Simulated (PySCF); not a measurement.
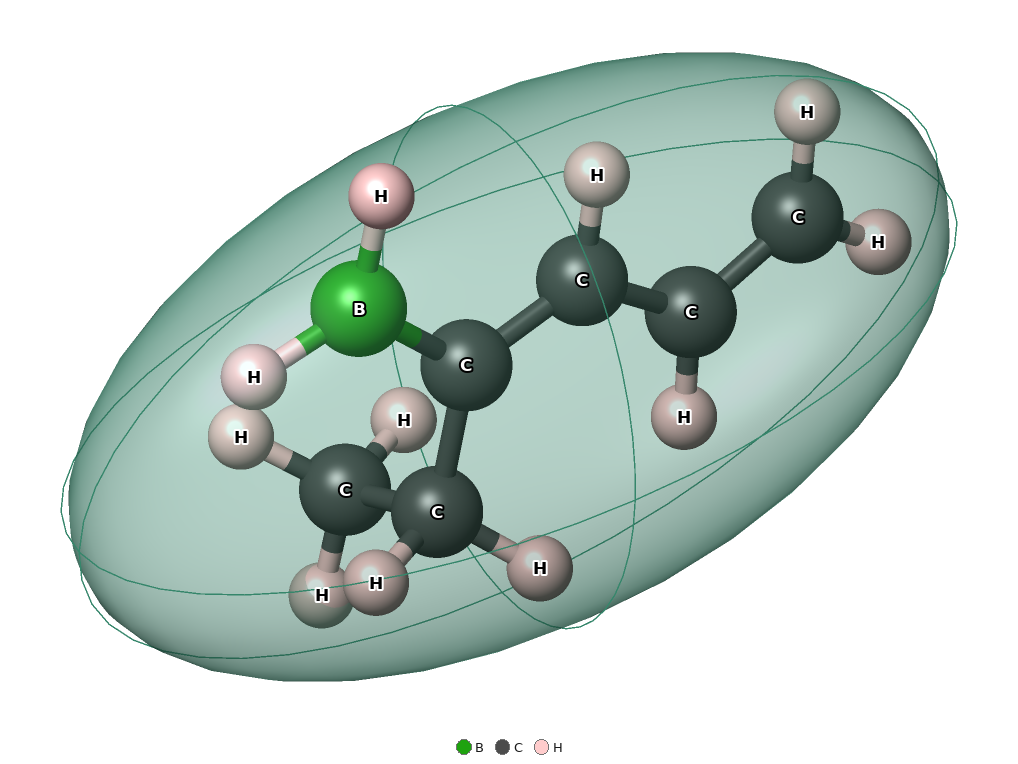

The ellipsoid shows the static dipole polarisability: its half-axes are proportional to the principal values. The geometry was computed by an optimisation with GFN2-xTB. No frequency run is at hand to confirm it as a minimum. Level of theory: CAM-B3LYP/def2-SVPD (PySCF 2.14.0).

> How large and how anisotropic is the polarisability?

Principal values 63.7, 85.2, 142.4 bohr³; mean 97.1 bohr³ (14.39 Å³); anisotropy 70.4 bohr³, so the longest axis is 2.23 times the shortest.

The geometry is semi-empirical. Around B such bond lengths and angles can be off by a tenth of an ångström or more and by several degrees, and values that hang on the shape move with them.

Time and hardware: the TDDFT CAM-B3LYP/def2-SVPD run behind this (18 atoms in its input) took 82 s of wall time on one thread (processor not recorded).
